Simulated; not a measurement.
# Bismuthene monolayer in a perpendicular field

What dipole does a perpendicular field induce in the bismuthene monolayer, and does the gap follow? A positive field points along +c.

Main program and level: unnamed code; plane-wave DFT, PBE-D3(BJ), built-in PAW (set soft_1); PAW set soft_1.

### Step 1. Set-up

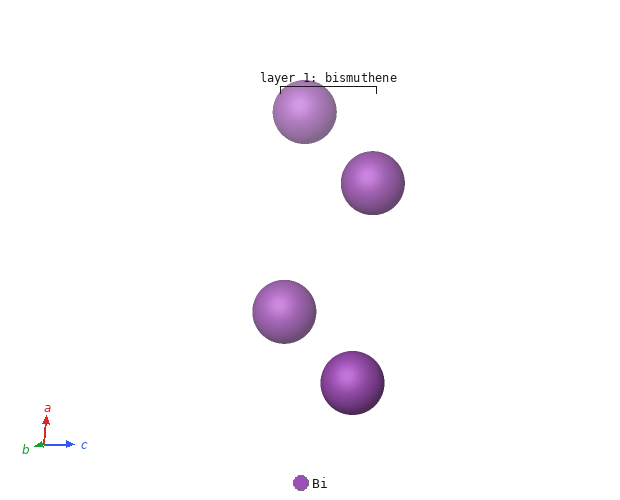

The starting structure, seen from the side, with the c axis across the page (bismuth purple). 2×1×1 cells are drawn.

The cell holds 2 atoms: 2 Bi. Cell: a = 4.340 Å, b = 4.340 Å, c = 34.440 Å, α = 90.0°, β = 90.0°, γ = 120.0°. Vacuum lies along c.

### Step 2. Relaxation

The starting cell is a guess, so the in-plane lattice and the atoms are relaxed first, with the slab cut off from its images along the normal.

Contents of input.yaml:

```yaml
crystal:
  lattice:
    - [4.34, 0.0, 0.0]
    - [-2.17, 3.7585502524, 0.0]
    - [0.0, 0.0, 34.4399999989]
  atoms:
    - { symbol: Bi, position: [0.6666666667, 0.3333333333, 0.474738676] }
    - { symbol: Bi, position: [0.3333333333, 0.6666666667, 0.525261324] }
  periodic: [true, true, false]
kpoints:
  mp_grid: { grid: [12, 12, 1] }
hamiltonian:
  xc: pbe
  dispersion: d3bj
  pseudopotentials: { kind: paw, paw: { folder: soft_1 } }
scf:
  occupations: { method: fermi_dirac, width: 0.05 }
  convergence: { dr2_threshold: 1.0e-09 }
relax:
  f_tol: 0.004
  max_steps: 90
  cell: {}
output:
  write_potential: true
  write_density: true
  volumetric_format: npy
```

The run is started by

```console
$ dft run input.yaml --threads 2 --pin off --max-ram 3072MiB --backend cpu --events-out ev --progress --plain --runs-dir out
```

Numbers of over 12 decimals in the logs are rounded to 6 here.

Output:

```text
Warning: relax.cell: scf.convergence.dr2_threshold = 1e-9 eV is looser than the 1.45108817173e-10 eV advised for a relaxation that steers and ends on the stress (1e-10 eV for each atom of the cell: 2, times the square of relax.cell.stress_2d_tol = 0.05 N/m over 11.7 Å (the atoms' height at the walk's start and 5 Å past either face), 4.259e-2 GPa, over a crystal's default 0.05). What an SCF threshold leaves in a stress goes as its square root, and in the free energy as the threshold itself, and one threshold admits the most on a small cell: [figures from the program's tests cut] Set scf.convergence.dr2_threshold to 1.45108817173e-10 eV or tighter. [rest of the remark cut]
Engine: dft, aarch64-unknown-linux-gnu
Pseudopotentials: kind: paw
Pseudopotential: Bi, paw, valence charge 15, recommended cutoff 420 eV (normal), soft_1/Bi.paw
Functional definition: PBE
  parameter kappa = 0.804
  parameter beta = 0.066725
  exchange = pbe_x(kappa = kappa, mu = beta*pi^2/3)
  correlation = pbe_c(beta = beta)
Crystal: 2 atoms, lattice volume = 561.789 Å³
Basis set: ecut = 420 eV, 11089 PW (Γ), exchange–correlation on 60×60×480 points (8 copies of the dense FFT grid, shifted against one another)
Bands: 19, of which v1, the nominal top of the filled ones, is band 15 counted from 1 (14 counted from 0)
Symmetry: 12 space group operations
Space group: P-3m1 (ITA 164), of the structure as read, at distance tolerance 8.3e-5 Å
k-points: 19 of 144
Non-local potential: Bi, projectors of the file, l = 0: 2, l = 1: 2, l = 2: 2, l = 3: 1
PAW form: soft (Blöchl's): semilocal exchange-correlation on the pseudo side does not see the compensation charge
PAW one-centre angular grid: Bi, 590 points (default); XC on 64 Gauss nodes
Initial density: superposition of atomic densities (neutral atoms: chi_scale 0, normalization atom)
Initial wavefunctions: pseudopotential atomic-orbital guess
Functional: x = pbe(κ = 0.804, μ = 0.219515), c = pbe(β = 0.066725)
iter 1 solved again at ethr=8.90e-4 eV; its pass at ethr=3.10e-3 eV (dr2=2.67e-1 eV) is discarded
SCF iter   1: F=—  HF=-24798.741704 eV  |F-HF|=—  |Δ(HF+E_count)|=         —  Δρ=5.69e-3  dr2=2.71e-1  ethr=8.90e-4  ⟨swp⟩=1.7  Hψ=3640  notcnv=0
preconditioner: auto → Resta (q_TF=auto, 1.674 Å⁻¹)  ε∞=1.4  [insulator: Δε(μ)=0.649 eV  Ē_g=6.697 eV  σ=0.050 eV  W_gap=1.00  n_scr=24 (ndim 8)  ℏωp=4.4 eV  f_vac=0.804  D(μ)=0.00/eV (n_scr^D=0)  ε∞_Penn≈1.4  vacuum switching on, ρ_ref=3.3e-3 e/Å³]
SCF iter   2: F=—  HF=-24798.693092 eV  |F-HF|=—  |Δ(HF+E_count)|=   4.86e-2  Δρ=2.99e-3  dr2=4.82e-2  ethr=8.90e-4  ⟨swp⟩=3.3  Hψ=622  notcnv=0
SCF iter   3: F=—  HF=-24798.688673 eV  |F-HF|=—  |Δ(HF+E_count)|=   4.42e-3  Δρ=6.38e-4  dr2=2.85e-3  ethr=1.61e-4  ⟨swp⟩=3.8  Hψ=792  notcnv=0
SCF iter   4: F=—  HF=-24798.688421 eV  |F-HF|=—  |Δ(HF+E_count)|=   2.52e-4  Δρ=1.60e-4  dr2=1.01e-4  ethr=9.51e-6  ⟨swp⟩=3.4  Hψ=778  notcnv=0
SCF iter   5: F=—  HF=-24798.688467 eV  |F-HF|=—  |Δ(HF+E_count)|=   4.67e-5  Δρ=2.64e-5  dr2=4.30e-6  ethr=3.38e-7  ⟨swp⟩=3.1  Hψ=732  notcnv=0
SCF iter   6: F=—  HF=-24798.688473 eV  |F-HF|=—  |Δ(HF+E_count)|=   5.88e-6  Δρ=3.13e-6  dr2=5.05e-8  ethr=1.43e-8  ⟨swp⟩=3.3  Hψ=768  notcnv=0
SCF iter   7: F=—  HF=-24798.688552 eV  |F-HF|=—  |Δ(HF+E_count)|=   7.91e-5  Δρ=5.62e-7  dr2=1.59e-9  ethr=1.68e-10  ⟨swp⟩=3.2  Hψ=724  notcnv=0
SCF iter   8: F=-24798.688552 eV  HF=-24798.688552 eV  |F-HF|=1.89e-10  |Δ(HF+E_count)|=   1.29e-9  Δρ=1.28e-7  dr2=8.40e-11  ethr=3.33e-12  ⟨swp⟩=10.9  Hψ=2650  notcnv=0
SCF 1 converged in 8 iterations: F = -24798.688552 eV  dr2 = 8.40e-11
  greatest PAW one-centre occupation: 0.987 electrons in one spin orbital (limit 2), on the Bi atom at site 1 (counted from 0), in its partial waves of l = 2
relax step   1: F+E_penalty+E_count = -24798.68855235 eV  Δ(F+E_penalty+E_count) = +0.000e0 eV  max|allowed force component| = 1.236e-1 eV/Å  Δτ_max = 0.0000 Å  P = -0.553 N/m  Ω = 561.789 Å³  fix = [c, alpha, beta]  reactions: c -0.000 N/m  (8 SCF iters, accepted)
Crystal: 2 atoms, lattice volume = 555.746 Å³
Basis set: ecut = 420 eV, 10861 PW (Γ), exchange–correlation on 60×60×480 points (8 copies of the dense FFT grid, shifted against one another)
Initial density: handed on by an earlier stage of this run
Initial wavefunctions: those handed on with the density
iter 1 solved again at ethr=1.82e-6 eV; its pass at ethr=3.10e-3 eV (dr2=5.46e-4 eV) is discarded
SCF iter   1: F=—  HF=-24798.691990 eV  |F-HF|=—  |Δ(HF+E_count)|=         —  Δρ=2.49e-4  dr2=5.34e-4  ethr=1.82e-6  ⟨swp⟩=3.2  Hψ=2951  notcnv=0
preconditioner: auto → Resta (q_TF=auto, 1.677 Å⁻¹)  ε∞=1.5  [insulator: Δε(μ)=0.582 eV  Ē_g=6.637 eV  σ=0.050 eV  W_gap=0.99  n_scr=18 (ndim 8)  ℏωp=4.5 eV  f_vac=0.814  D(μ)=0.00/eV (n_scr^D=0)  ε∞_Penn≈1.5  vacuum switching on, ρ_ref=3.2e-3 e/Å³]
SCF iter   2: F=—  HF=-24798.691865 eV  |F-HF|=—  |Δ(HF+E_count)|=   1.25e-4  Δρ=1.27e-4  dr2=6.69e-5  ethr=1.78e-6  ⟨swp⟩=3.0  Hψ=652  notcnv=0
SCF iter   3: F=—  HF=-24798.691868 eV  |F-HF|=—  |Δ(HF+E_count)|=   2.85e-6  Δρ=3.74e-5  dr2=8.25e-6  ethr=2.23e-7  ⟨swp⟩=2.9  Hψ=725  notcnv=0
SCF iter   4: F=—  HF=-24798.691871 eV  |F-HF|=—  |Δ(HF+E_count)|=   3.27e-6  Δρ=6.13e-6  dr2=2.07e-7  ethr=2.75e-8  ⟨swp⟩=3.3  Hψ=713  notcnv=0
SCF iter   5: F=—  HF=-24798.691945 eV  |F-HF|=—  |Δ(HF+E_count)|=   7.41e-5  Δρ=1.73e-6  dr2=1.50e-8  ethr=6.88e-10  ⟨swp⟩=3.1  Hψ=720  notcnv=0
SCF iter   6: F=-24798.691945 eV  HF=-24798.691945 eV  |F-HF|=8.51e-10  |Δ(HF+E_count)|=   2.53e-8  Δρ=2.58e-7  dr2=3.03e-10  ethr=3.33e-12  ⟨swp⟩=9.8  Hψ=2943  notcnv=0
SCF 2 converged in 6 iterations: F = -24798.691945 eV  dr2 = 3.03e-10
relax step   2: F+E_penalty+E_count = -24798.69194521 eV  Δ(F+E_penalty+E_count) = -3.393e-3 eV  max|allowed force component| = 1.637e-1 eV/Å  Δτ_max = 0.0142 Å  P = -0.144 N/m  Ω = 555.746 Å³  energy of the carried Pulay correction = +5.850e-5 eV  fix = [c, alpha, beta]  reactions: c -0.000 N/m  (6 SCF iters, accepted)
Crystal: 2 atoms, lattice volume = 550.372 Å³
Basis set: ecut = 420 eV, 10717 PW (Γ), exchange–correlation on 60×60×480 points (8 copies of the dense FFT grid, shifted against one another)
iter 1 solved again at ethr=1.52e-6 eV; its pass at ethr=3.10e-3 eV (dr2=4.55e-4 eV) is discarded
SCF iter   1: F=—  HF=-24798.695757 eV  |F-HF|=—  |Δ(HF+E_count)|=         —  Δρ=2.09e-4  dr2=4.58e-4  ethr=1.52e-6  ⟨swp⟩=3.2  Hψ=2899  notcnv=0
preconditioner: auto → Resta (q_TF=auto, 1.680 Å⁻¹)  ε∞=1.5  [insulator: Δε(μ)=0.583 eV  Ē_g=6.636 eV  σ=0.050 eV  W_gap=0.99  n_scr=18 (ndim 8)  ℏωp=4.5 eV  f_vac=0.813  D(μ)=0.00/eV (n_scr^D=0)  ε∞_Penn≈1.5  vacuum switching on, ρ_ref=3.2e-3 e/Å³]
SCF iter   2: F=—  HF=-24798.695621 eV  |F-HF|=—  |Δ(HF+E_count)|=   1.37e-4  Δρ=1.10e-4  dr2=3.70e-5  ethr=1.52e-6  ⟨swp⟩=3.0  Hψ=672  notcnv=0
SCF iter   3: F=—  HF=-24798.695619 eV  |F-HF|=—  |Δ(HF+E_count)|=   1.57e-6  Δρ=4.37e-5  dr2=6.25e-6  ethr=1.23e-7  ⟨swp⟩=2.8  Hψ=647  notcnv=0
SCF iter   4: F=—  HF=-24798.695636 eV  |F-HF|=—  |Δ(HF+E_count)|=   1.71e-5  Δρ=3.80e-6  dr2=7.71e-8  ethr=2.08e-8  ⟨swp⟩=2.1  Hψ=441  notcnv=0
SCF iter   5: F=—  HF=-24798.695705 eV  |F-HF|=—  |Δ(HF+E_count)|=   6.88e-5  Δρ=9.50e-7  dr2=5.59e-9  ethr=2.57e-10  ⟨swp⟩=3.1  Hψ=759  notcnv=0
SCF iter   6: F=-24798.695705 eV  HF=-24798.695705 eV  |F-HF|=4.11e-10  |Δ(HF+E_count)|=   3.50e-9  Δρ=2.28e-7  dr2=1.66e-10  ethr=3.33e-12  ⟨swp⟩=11.2  Hψ=2716  notcnv=0
SCF 3 converged in 6 iterations: F = -24798.695705 eV  dr2 = 1.66e-10
relax step   3: F+E_penalty+E_count = -24798.69570512 eV  Δ(F+E_penalty+E_count) = -3.760e-3 eV  max|allowed force component| = 3.851e-2 eV/Å  Δτ_max = 0.0124 Å  P = -0.103 N/m  Ω = 550.372 Å³  energy of the carried Pulay correction = +1.111e-4 eV  fix = [c, alpha, beta]  reactions: c -0.000 N/m  (6 SCF iters, accepted)
[...]
relax step   4: F+E_penalty+E_count = -24798.69643758 eV  Δ(F+E_penalty+E_count) = -7.325e-4 eV  max|allowed force component| = 1.962e-3 eV/Å  Δτ_max = 0.0064 Å  P = -0.001 N/m  Ω = 545.628 Å³  energy of the carried Pulay correction = +1.579e-4 eV  fix = [c, alpha, beta]  reactions: c -0.000 N/m  (6 SCF iters, accepted)
Initial wavefunctions: pseudopotential atomic-orbital guess (no wavefunctions were taken with the density)
iter 1 solved again at ethr=5.12e-7 eV; its pass at ethr=3.10e-3 eV (dr2=1.54e-4 eV) is discarded
SCF iter   1: F=—  HF=-24798.696402 eV  |F-HF|=—  |Δ(HF+E_count)|=         —  Δρ=7.80e-6  dr2=6.15e-8  ethr=5.12e-7  ⟨swp⟩=5.2  Hψ=4413  notcnv=0
eigensolver tolerance schedule: the retry pair's looser diagonalisation over-reported the residual by 2495.38 of it (diagonalisation noise at 0.70 of the residual, at the tolerance the schedule requests for it); recorded, not acted on — ethr = c·dr2/N_el stays at c = 1.0e-1
preconditioner: auto → Resta (q_TF=auto, 1.682 Å⁻¹)  ε∞=1.5  [insulator: Δε(μ)=0.578 eV  Ē_g=6.636 eV  σ=0.050 eV  W_gap=0.99  n_scr=18 (ndim 8)  ℏωp=4.5 eV  f_vac=0.812  D(μ)=0.00/eV (n_scr^D=0)  ε∞_Penn≈1.5  vacuum switching on, ρ_ref=3.2e-3 e/Å³]
SCF iter   2: F=—  HF=-24798.696284 eV  |F-HF|=—  |Δ(HF+E_count)|=   1.18e-4  Δρ=3.94e-6  dr2=1.46e-8  ethr=2.05e-10  ⟨swp⟩=4.2  Hψ=1057  notcnv=0
SCF iter   3: F=—  HF=-24798.696285 eV  |F-HF|=—  |Δ(HF+E_count)|=   2.67e-8  Δρ=8.26e-7  dr2=1.74e-9  ethr=4.88e-11  ⟨swp⟩=3.3  Hψ=746  notcnv=0
SCF iter   4: F=-24798.696285 eV  HF=-24798.696285 eV  |F-HF|=3.71e-10  |Δ(HF+E_count)|=  8.55e-10  Δρ=1.58e-7  dr2=5.17e-11  ethr=3.33e-12  ⟨swp⟩=16.8  Hψ=3120  notcnv=0
SCF 5 converged in 4 iterations: F = -24798.696285 eV  dr2 = 5.17e-11
relax step   5: F+E_penalty+E_count = -24798.69628450 eV  Δ(F+E_penalty+E_count) = +1.531e-4 eV  max|allowed force component| = 1.940e-3 eV/Å  Δτ_max = 0.0000 Å  P = -0.001 N/m  Ω = 545.628 Å³  fix = [c, alpha, beta]  reactions: c -0.000 N/m  stress off target by 1.34e-3 N/m on what of the cell is left free  SCF on the basis re-selected at this cell (its energy is not comparable with the rows above)  (4 SCF iters)
basis re-selected at this cell: Δ(F+E_penalty+E_count) = +1.531e-4 eV, ΔP = -0.000 N/m vs the last step (what re-selecting the basis moved, of the pressure what is left beyond the Pulay correction that the steps carried, after the strain that the cell walked since its last selection, with what the two solves' SCF thresholds leave and, on support functions, any second-order correction that the steps lacked; it is no m [...]
WARN: The input density's exchange-correlation potential varies sharply where the density is thin. Do not read a vacuum level from v_tot or v_xc, or from such a field of the output density. On a cell that repeats whose density bears no net charge and no dipole along the vacuum's axis use v_es (v_loc + v_h of the components); under efield.dipole_correction with no amplitude use v_es + v_field, which holds any external [...]
SCF converged after 4 iterations
Free energy (F): -24798.696285 eV
Harris-Foulkes:  -24798.696285 eV  (|F-HF|=3.71e-10)
Internal energy: -24798.696237 eV  (E = F + TS)
E sigma→0 (E₀):  -24798.696261 eV
Entropy (-TS):   -0.000047 eV (-0.024 meV/atom)
Fermi energy:    -3.705408 eV
--- Per-component energies (eV) ---
  E_band       = -623.912066
  E_kinetic    = 507.854405
  E_local      = -41053.384535  (includes V_loc(G=0)·N_el)
  E_nonlocal   = 815.779017
  E_hartree    = 19978.005050
  E_xc         = -301.518667
  E_vxc        = -259.922871  (∫ρ·V_xc dr)
  E_paw        = -21327.302583  (= ΣΔE_a)
  E_vpaw       = -590.247971  (= ΣTr[D̂ρ^β])
  E_aug_tail   = 0.000416  (compensation charges beyond the density's cutoff)
  E_ewald      = 16582.321506
  E_disp       = -0.450846  (pairwise vdW)
  E_smearing   = -0.000047  (= −TS)
  E_closure    = -0.000000  (closes the sum)
  Σ components = -24798.696285   (vs F -24798.696285, Δ=0.00e0)
--- Forces (eV/Å), atoms counted from 1 ---
  atom   1  Bi    -0.00000000     0.00000000     0.00194043
  atom   2  Bi     0.00000000    -0.00000000    -0.00194043
  max |Σ_I F_I| component: 3.47e-18 eV/Å
--- 2D stress c σ (N/m, compression-positive) ---
       -0.001339      -0.000000      -0.000000
       -0.000000      -0.001339      -0.000000
       -0.000000      -0.000000      -0.000000
  P = ½ c Tr σ = -0.0013 N/m
--- Band table (eV; the first three rows and the last of 19) ---
  k-point 0: bands = [... 11 lower, -12.6120, -5.0379, -4.0129, -4.0129, -3.4351, -1.4724, -1.4724, -0.3892]
  k-point 1: bands = [... 11 lower, -12.6299, -5.0135, -4.8419, -4.1730, -2.7501, -1.7773, -1.3409, -0.2931]
  k-point 2: bands = [... 11 lower, -12.6995, -5.8137, -4.9764, -4.5324, -2.8142, -1.5756, -1.0921, -0.0631]
  k-point 18: bands = [... 11 lower, -14.3032, -7.3679, -6.1768, -6.1768, -2.8498, -1.0953, -1.0953, 1.9367]
  the weakly bound empty levels are not read free of the cell's end (no_gap_told)
--- Relaxed structure (4 steps of the walk, 4 accepted, 1 SCFs on fresh bases) ---
  F+E_penalty+E_count = -24798.69628450 eV   max|allowed force component| = 1.940e-3 eV/Å   (the final SCF, on the basis selected at the relaxed cell)
  cell:  # Å, volume = 545.6279 Å³
    - [4.277120, 0.0, 0]
    - [-2.138560, 3.704094, 0]
    - [0, 0, 34.4399999989]
  atoms:
    - { symbol: Bi, position: [0.666667, 0.333333, 0.474606] }
    - { symbol: Bi, position: [0.333333, 0.666667, 0.525394] }
```

Elapsed: 31 s, on 2 threads of Arm Neoverse V1, shared host; peak memory 0.68 GiB.

Step by step:

```csv
step,energy less that of the first step (eV),largest force component (eV/Å),volume (Å³)
1,0.0000,0.1236,561.79
2,-0.0034,0.1637,555.75
3,-0.0072,0.0385,550.37
4,-0.0079,0.0020,545.63
5*,-0.0077,0.0019,545.63
```

Relaxation steps marked * repeat the geometry before them on a plane-wave basis chosen anew for their cell, so energy and pressure can jump there.

The run keeps the 12 symmetry operations that it works with, so distortions that break them were not tested.

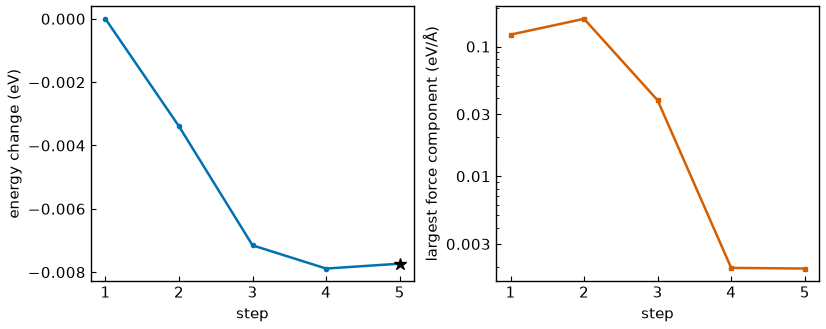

Energy and largest force along the relaxation. Stars mark steps on a basis chosen anew.

```csv
cell as run,before,after,change
a (Å),4.340,4.277,-1.4 %
b (Å),4.340,4.277,-1.4 %
```

Final coordinates:

```xyz
2
Lattice="4.2771 0.0000 0.0000 -2.1386 3.7041 0.0000 0.0000 0.0000 34.4400" Properties=species:S:1:pos:R:3
Bi    2.1386    1.2347   16.3454
Bi    0.0000    2.4694   18.0946
```

The lattice constant a goes from 4.340 to 4.277 Å.

(Continued in part 2 of 2.)

[Logs are printed without paths, hosts, clocks, repeated set-up lines and the standing remarks that a program may print on its own settings, such as how far it seeks lower states.]

[Hosts, paths, dates, database ids (printed as entryN), source tags and the programs' standing remarks are cut or masked in the printed files.]

[Maps of the electrostatic potential energy from the program leave out the sawtooth potential of an applied field or a dipole correction, so their vacuum need not be flat; planar profiles and work functions include it.]
